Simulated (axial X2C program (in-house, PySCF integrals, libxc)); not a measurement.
# RaH: relativistic diatomic calculation

System: RaH, single determinant with Ω = 1/2.
Method: PBE0, two-component X2C with atomic mean-field Coulomb and Gaunt terms, Ra dyall-cv3z, H dyall-v3z (cores contracted) (axial X2C program (in-house, PySCF integrals, libxc)).

## The input
```
{"zs": [88, 1], "q": 0, "bas": ["dyall-cv3z", "dyall-v3z"], "levels": ["PBE0", "HF", "BP86"], "cc": true, "r0": 2.33, "thr": -2.0, "nmax": 90, "npts": 10, "nst": 2, "ntry": 6}
```

The line is the task of a batch: nuclear charges, charge, bases, the levels to run, a first guess of the distance and further settings. This report covers PBE0 with spin-orbit coupling. The log is that of the reference distance 2.321 Å.

The run was one of a batch that the task file lists, launched with:
```bash
python <driver script> task.json out
```

## Output
```
two-component X2C + atomic mean field  PBE0
basis functions 196  fitting functions 1033  grid points 5063
iter        total energy     max residual
   1     -24999.898887362     1.18e-01
   2     -24999.900696829     8.48e-04
   3     -24999.900699865     1.25e-04
   4     -24999.900699939     5.02e-05
   5     -24999.900699968     1.50e-05
   6     -24999.900699971     6.42e-06
converged
one-electron -34024.27787859  Coulomb 9478.58553969  exact exchange -110.35580357  xc functional -337.89519878  nuclear repulsion 20.06359094  atomic mean-field constant -26.02094967
```

## The points of the curve

| R (Å) | E (hartree) | dipole (D; origin at the first atom, positive when the second is positive) | highest filled (eV) | lowest empty (eV) |
| --- | --- | --- | --- | --- |
| 2.019 | −24999.890260 | −2.80 | −3.32 | −1.56 |
| 2.112 | −24999.896185 | −3.09 | −3.37 | −1.62 |
| 2.182 | −24999.898849 | −3.31 | −3.40 | −1.66 |
| 2.251 | −24999.900283 | −3.54 | −3.44 | −1.70 |
| 2.321 | −24999.900700 | −3.76 | −3.48 | −1.75 |
| 2.402 | −24999.900151 | −4.02 | −3.53 | −1.80 |
| 2.483 | −24999.898714 | −4.29 | −3.58 | −1.85 |
| 2.588 | −24999.895886 | −4.62 | −3.64 | −1.92 |
| 2.716 | −24999.891379 | −5.02 | −3.71 | −2.00 |
| 2.901 | −24999.883659 | −5.54 | −3.82 | −2.11 |

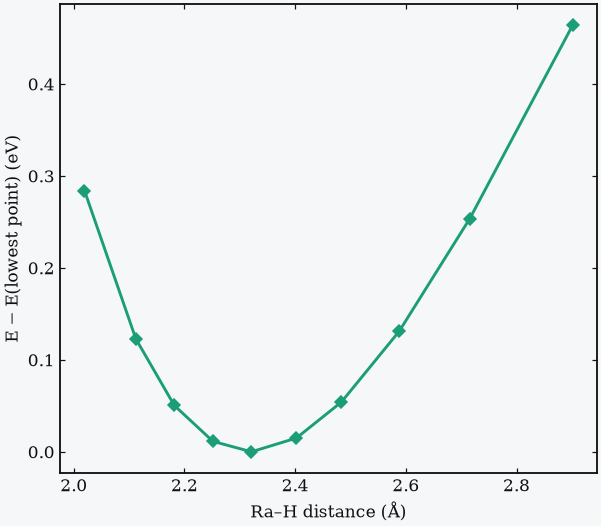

Energy at 10 bond lengths, for one set of occupations held fixed; the line joins the points. A polynomial of degree 6 through 9 points gives rₑ = 2.319 Å, ωₑ = 1125 cm⁻¹, ωₑxₑ = 15 cm⁻¹ and Bₑ = 3.125 cm⁻¹. The minimum lies 1.75 eV below Ra + H, each computed as one determinant at the same level.

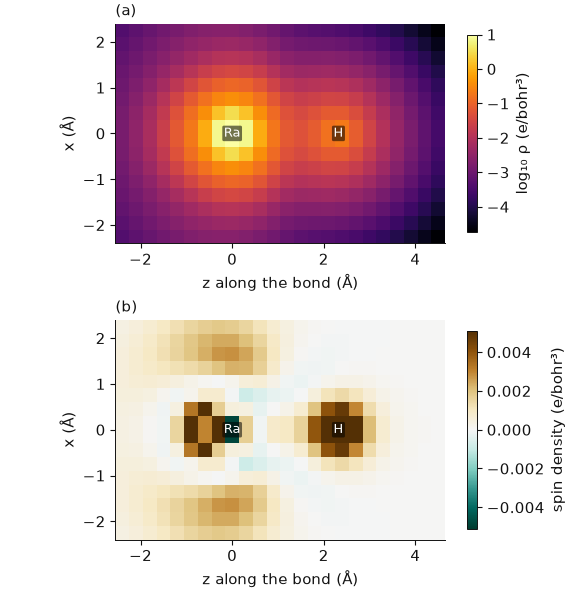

(a) electron density on a logarithmic scale; (b) spin density, in a plane that holds the axis, at 2.32 Å, on points 0.3 Å apart (one half computed, the other mirrored); the structure near the nuclei is finer than these points.

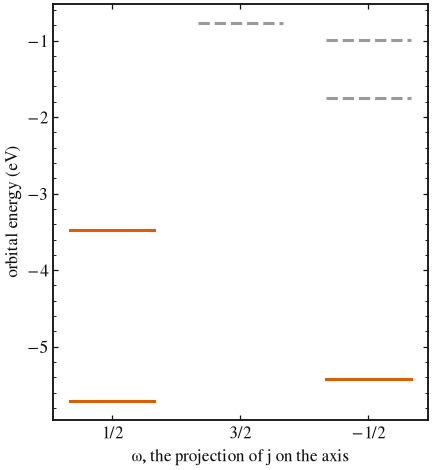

Orbital energies near the frontier at 2.32 Å, filled (solid) and empty (dashed). The highest filled spinor (1/2; 66 % Ra s, 17 % Ra d) lies at −3.48 eV, the lowest empty one (−1/2; 68 % Ra s, 16 % Ra p) at −1.75 eV.

## Results in brief

- outcome: converged
- bond length rₑ: 2.319 Å
- ωₑ: 1125 cm⁻¹
- energy at the minimum: −24999.90070 hartree
- depth below the fragments: 1.75 eV
- hardware: 1 thread of AMD EPYC (Zen 3), 24 GiB of memory available, shared host
- wall time: 7 s
- peak memory: 0.72 GiB
